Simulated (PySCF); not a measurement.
# LaH₃: singlet, from a trigonal pyramidal start

Aim: relax LaH₃ as a singlet from a hand-made trigonal pyramidal geometry, check by its vibrations whether the end is a minimum, and collect its spectrum and constants.

Program: PySCF 2.14.0. Level of theory: PBE0, basis La x2c-TZVPall, H x2c-TZVPall, spin-free X2C, no spin–orbit coupling, density fitting. These are calculated values, not measurements.

## Step 1: Where the work starts

4 atoms, charge 0, spin multiplicity 1.

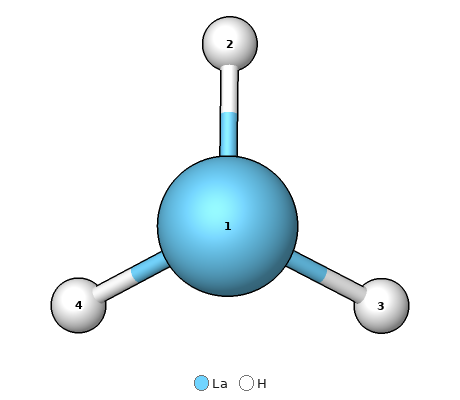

The starting geometry (lanthanum blue, hydrogen white); atoms are numbered from 1 in the order of the file.

```xyz
4
charge 0 multiplicity 1
La    0.0000    0.0000    0.0000
H     1.8718    0.0000    0.9953
H    -0.9359    1.6211    0.9953
H    -0.9359   -1.6211    0.9953
```

## Step 2: First SCF at the start

The steps below are one call of a driver around PySCF. For each, scf.py gives the equivalent set-up of the SCF; relaxations use the driver's own optimiser. After this first run the driver tries any further starts and a stability analysis.

scf.py

```python
from pyscf import gto, scf, dft
mol = gto.M(atom='''
La     0.000000     0.000000     0.000000
H      1.871800     0.000000     0.995300
H     -0.935900     1.621100     0.995300
H     -0.935900    -1.621100     0.995300''',
    basis={'La': 'x2c-TZVPall', 'H': 'x2c-TZVPall'},
    nucmod='G',
    charge=0, spin=0)
mf = dft.RKS(mol, xc='PBE0')
mf.grids.atom_grid = (50, 194)
mf.grids.prune = None
aux = {'La': 'AutoAux', 'H': 'AutoAux'}  # AutoAux: made from the orbital basis by basis_set_exchange (get_aux=1)
mf = mf.density_fit(auxbasis=aux).sfx2c1e()
mf.conv_tol = 1e-08
mf.diis_space = 10
mf.max_cycle = 60
mf.verbose = 4
# dm0: spherical densities of the free atoms in this basis, scaled to the electron count
mf.diis, mf.max_cycle = scf.ADIIS(), 15
mf.kernel(dm0)
mf.diis, mf.max_cycle = True, 60
mf.kernel(mf.make_rdm1())
```

The run is started by

```
> OMP_NUM_THREADS=2 python axn.py task.json out
```

Standard output:

```text
init E= -8493.57550151467
  HOMO = -0.298318168152092  LUMO = -0.0978267979433216  gap/eV = 5.45565
cycle= 1 E= -8493.87721428818  delta_E= -0.302  |g|= 0.326  |ddm|= 2.13
  HOMO = -0.22038244606898  LUMO = -0.0995754575934154  gap/eV = 3.28733
cycle= 2 E= -8493.87256273033  delta_E= 0.00465  |g|= 0.427  |ddm|= 0.98
  HOMO = -0.243473080621848  LUMO = -0.0665862223354854  gap/eV = 4.81334
cycle= 3 E= -8493.92083925004  delta_E= -0.0483  |g|= 0.0791  |ddm|= 0.615
  HOMO = -0.24980020419252  LUMO = -0.0734817620588362  gap/eV = 4.79787
cycle= 4 E= -8493.92079742915  delta_E= 4.18e-05  |g|= 0.079  |ddm|= 0.111
  HOMO = -0.250665406302309  LUMO = -0.0701427442251612  gap/eV = 4.91227
cycle= 5 E= -8493.92150467956  delta_E= -0.000707  |g|= 0.00478  |ddm|= 0.0596
  HOMO = -0.249186073041838  LUMO = -0.0701970317739473  gap/eV = 4.87054
cycle= 6 E= -8493.9215061246  delta_E= -1.45e-06  |g|= 0.00493  |ddm|= 0.0105
  HOMO = -0.24960725272369  LUMO = -0.069920776960537  gap/eV = 4.88952
cycle= 7 E= -8493.9215104273  delta_E= -4.3e-06  |g|= 0.0017  |ddm|= 0.00588
  HOMO = -0.249556322963324  LUMO = -0.0700410584817348  gap/eV = 4.88486
cycle= 8 E= -8493.9215103191  delta_E= 1.08e-07  |g|= 0.00187  |ddm|= 0.00229
  HOMO = -0.249601385256057  LUMO = -0.0699749529385378  gap/eV = 4.88788
cycle= 9 E= -8493.92151076072  delta_E= -4.42e-07  |g|= 0.000128  |ddm|= 0.00127
  HOMO = -0.249596735774375  LUMO = -0.0699643307050668  gap/eV = 4.88805
cycle= 10 E= -8493.92151076091  delta_E= -1.93e-10  |g|= 0.000126  |ddm|= 0.000216
  HOMO = -0.249594196473768  LUMO = -0.0699684197700607  gap/eV = 4.88787
cycle= 11 E= -8493.92151076266  delta_E= -1.75e-09  |g|= 9.86e-06  |ddm|= 8.59e-05
  HOMO = -0.249595779116794  LUMO = -0.0699670801081036  gap/eV = 4.88795
Extra cycle  E= -8493.92151076266  delta_E= -3.64e-12  |g|= 1.22e-05  |ddm|= 3.03e-05
converged SCF energy = -8493.92151076266
init E= -8493.92151076266
  HOMO = -0.249594359404235  LUMO = -0.0699681291757588  gap/eV = 4.88788
cycle= 1 E= -8493.92151076266  delta_E= 3.64e-12  |g|= 1.51e-05  |ddm|= 2.09e-05
  HOMO = -0.249595635832567  LUMO = -0.0699667430553972  gap/eV = 4.88795
Extra cycle  E= -8493.92151076263  delta_E= 2.36e-11  |g|= 1.84e-05  |ddm|= 2.61e-05
converged SCF energy = -8493.92151076263
```

This step, with its further starts and checks, ran for 22 s (2 threads of Arm Neoverse V2, shared host).

The starts that the driver tried:

| start | energy (Eh) |
| --- | --- |
| the minimal-basis guess | -8493.921511 |
| a thermally smeared density | -8493.921511 |
| a smeared PBE density | -8493.921511 |

The test of internal stability and the other starts found no lower closed-shell solution.

## Step 3: Trigonal pyramidal start, singlet: relaxation

The program finds C3v symmetry in the start, which this walk keeps. The walk stops when the largest gradient is under 0.0003 Eh/bohr and the energy has settled too.

Changes to scf.py since step 2:

```diff
@@ -3,4 +3,4 @@
-La     0.000000     0.000000     0.000000
-H      1.871800     0.000000     0.995300
-H     -0.935900     1.621100     0.995300
-H     -0.935900    -1.621100     0.995300''',
+La     0.000000    -0.000000    -0.021202
+H      1.871843     0.000000     0.974098
+H     -0.935921     1.621063     0.974098
+H     -0.935921    -1.621063     0.974098''',
@@ -19,5 +19 @@
-# dm0: spherical densities of the free atoms in this basis, scaled to the electron count
-mf.diis, mf.max_cycle = scf.ADIIS(), 15
-mf.kernel(dm0)
-mf.diis, mf.max_cycle = True, 60
-mf.kernel(mf.make_rdm1())
+mf.kernel()
```

Energy and gradient, step by step:

| step | energy (Eh) | change (kJ/mol) | largest symmetric gradient (Eh/bohr) |
| --- | --- | --- | --- |
| 0 | -8493.921511 | 0.00 | 0.01842 |
| 1 | -8493.923411 | -4.99 | 0.01279 |
| 2 | -8493.925431 | -10.29 | 0.00427 |
| 3 | -8493.925669 | -10.92 | 0.00182 |
| 4 | -8493.925662 | -10.90 | 0.00078 |
| 5 | -8493.925660 | -10.89 | 0.00063 |
| 6 | -8493.925654 | -10.88 | 0.00027 |
| 7 | -8493.925650 | -10.87 | 0.00002 |

The walk took 35 s.

Positions (Å) and forces (eV/Å) along the way:

```
step 0
La   0.000   0.000  -0.021   0.001   0.000   0.970
H    1.872   0.000   0.974  -0.164   0.000  -0.294
H   -0.936   1.621   0.974   0.081  -0.141  -0.293
H   -0.936  -1.621   0.974   0.081   0.141  -0.293
step 1
La   0.000   0.000   0.044  -0.001   0.000   0.678
H    1.902   0.000   0.952  -0.101   0.000  -0.202
H   -0.951   1.647   0.952   0.051  -0.087  -0.197
H   -0.951  -1.647   0.952   0.051   0.087  -0.197
step 4
La   0.000   0.000   0.281   0.000   0.000   0.054
H    2.011   0.000   0.873  -0.028   0.000   0.003
H   -1.006   1.742   0.873   0.014  -0.024  -0.001
H   -1.006  -1.742   0.873   0.014   0.024  -0.001
step 7
La   0.000   0.000   0.292   0.001   0.000   0.014
H    2.012   0.000   0.870  -0.002   0.000   0.017
H   -1.006   1.743   0.870   0.000  -0.001   0.012
H   -1.006  -1.743   0.870   0.000   0.001   0.012
```

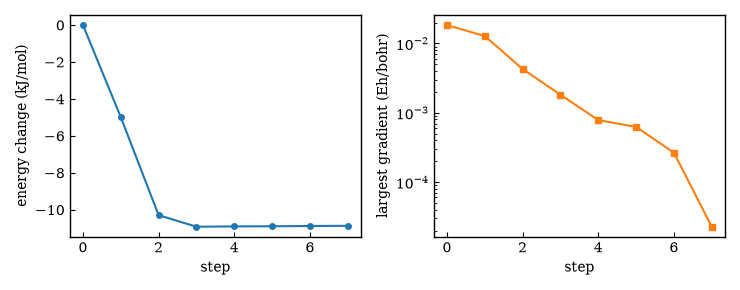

How energy and gradient fall.

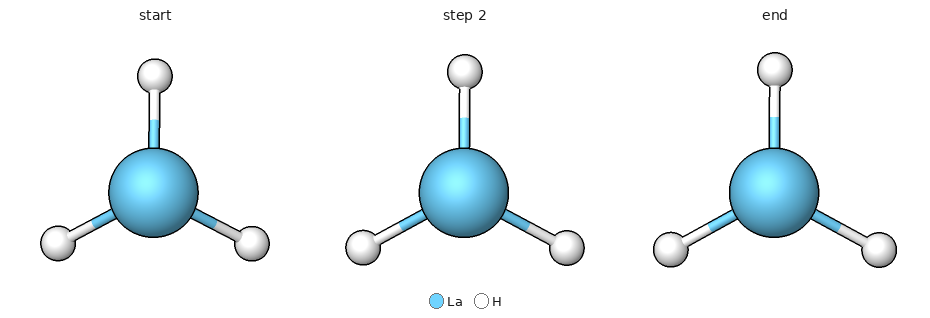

The geometry along the walk, at one scale.

After 7 steps and 10.9 kJ/mol it ends at C3v: La–H 2.093 Å (×3); H–La–H 112.7° (×3).

## Step 4: Frequencies

The point is checked on the finer grid, and tightened if its gradient asks for it. The Hessian and the dipole derivatives come from central differences of analytic gradients, with steps of 0.02 bohr.

Changes to scf.py since step 3:

```diff
@@ -3,4 +3,4 @@
-La     0.000000    -0.000000    -0.021202
-H      1.871843     0.000000     0.974098
-H     -0.935921     1.621063     0.974098
-H     -0.935921    -1.621063     0.974098''',
+La     0.000000     0.000000    -0.012298
+H      2.012188    -0.000000     0.565006
+H     -1.006094     1.742606     0.565006
+H     -1.006094    -1.742606     0.565006''',
@@ -11 +11 @@
-mf.grids.atom_grid = (50, 194)
+mf.grids.atom_grid = (75, 302)
@@ -15 +15 @@
-mf.conv_tol = 1e-08
+mf.conv_tol = 1e-10
```

The driver hands on the density of the step before, so the log starts near convergence.

SCF at the final geometry:

```text
init E= -8493.93455525481
  HOMO = -0.247422626261327  LUMO = -0.0716421731624408  gap/eV = 4.78323
cycle= 1 E= -8493.93455525481  delta_E= 1.82e-12  |g|= 3.23e-06  |ddm|= 3.93e-06
  HOMO = -0.247422543538282  LUMO = -0.0716421793644426  gap/eV = 4.78323
Extra cycle  E= -8493.93455525482  delta_E= -9.09e-12  |g|= 3.61e-06  |ddm|= 4.28e-06
converged SCF energy = -8493.93455525482
```

The whole step took 41 s.

Geometry: C3v; La–H 2.093 Å (×3); H–La–H 112.7° (×3).

Harmonic modes (main isotopes):

```csv
symmetry,ω (cm⁻¹),IR (km/mol),μ (u)
a1,287,546,1.03
e,527,244,1.02
e,1345,2228,1.02
a1,1423,109,1.01
```

No imaginary mode, so this is a minimum.

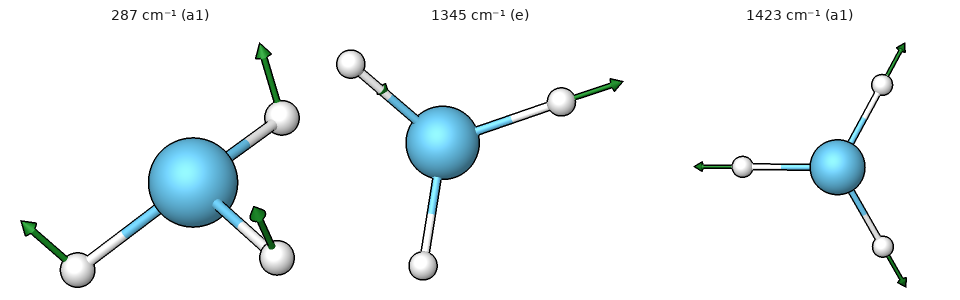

How the atoms move in 3 of the modes.

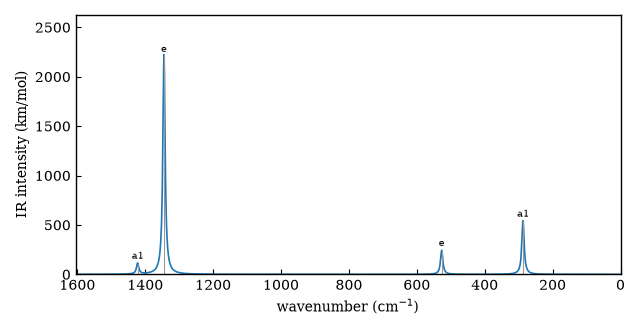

The harmonic infrared spectrum (widths in cm⁻¹). Lines are broadened to a width of 8 cm⁻¹ (Lorentzian).

Properties at this point:

```yaml
Dipole_moment: 4.28 D
Highest_occupied_level: -6.73 eV
Lowest_empty_level: -1.95 eV
Rotational_constants: 2.372, 2.372, 1.377 cm⁻¹
Zero-point_energy: 32.6 kJ/mol
Principal_polarisabilities: 38.5, 70.6, 70.6 bohr³
Principal_traceless_quadrupole_moments_about_the_centre_of_mass: -7.67, -7.67, 15.33 D Å
Entropy_at_298.15_K_and_1_bar: 248.2 J/(mol K)
Heat_capacity_Cp_at_298.15_K: 51.8 J/(mol K)
Enthalpy_at_298.15_K_above_0_K: 12.20 kJ/mol
Rotational_symmetry_number: 3
```

Populations by atom (charges in e):

| atom | Mulliken | Löwdin | polar tensor | Mayer order to La1 |
| --- | --- | --- | --- | --- |
| La1 | 0.82 | 0.60 | 1.72 | – |
| H2,3,4 | -0.27 | -0.20 | -0.57 | 0.91 |

Mulliken populations on La1: s 10.46, p 24.22, d 21.42, f 0.08.

## Step 5: Would spin polarisation lower it?

At the lowest minimum the closed shell is tested against spin polarisation, on the (50, 194) grid. It is stable.

## Step 6: Summary of results

```
                            quantity                                   value
                             minimum                            singlet, C3v
                            geometry   La–H 2.093 Å (×3); H–La–H 112.7° (×3)
                  wavenumbers (cm⁻¹)  287 (a1), 527 (e), 1345 (e), 1423 (a1)
                       dipole moment                                  4.28 D
highest occupied, lowest empty level                         -6.73, -1.95 eV
          polar-tensor charge of La1                                 +1.72 e
                   zero-point energy                             32.6 kJ/mol
                 entropy at 298.15 K                         248.2 J/(mol K)
```

What this shows: The trigonal pyramidal start keeps its C3v symmetry and ends in a minimum. In the infrared the band at 1345 cm⁻¹ (e, stretch) leads. Only this shape and spin were tried, so other structures or states may lie lower. Spin–orbit coupling is left out.

The search up to here ran for 1.7 min (2 threads of Arm Neoverse V2, shared host).
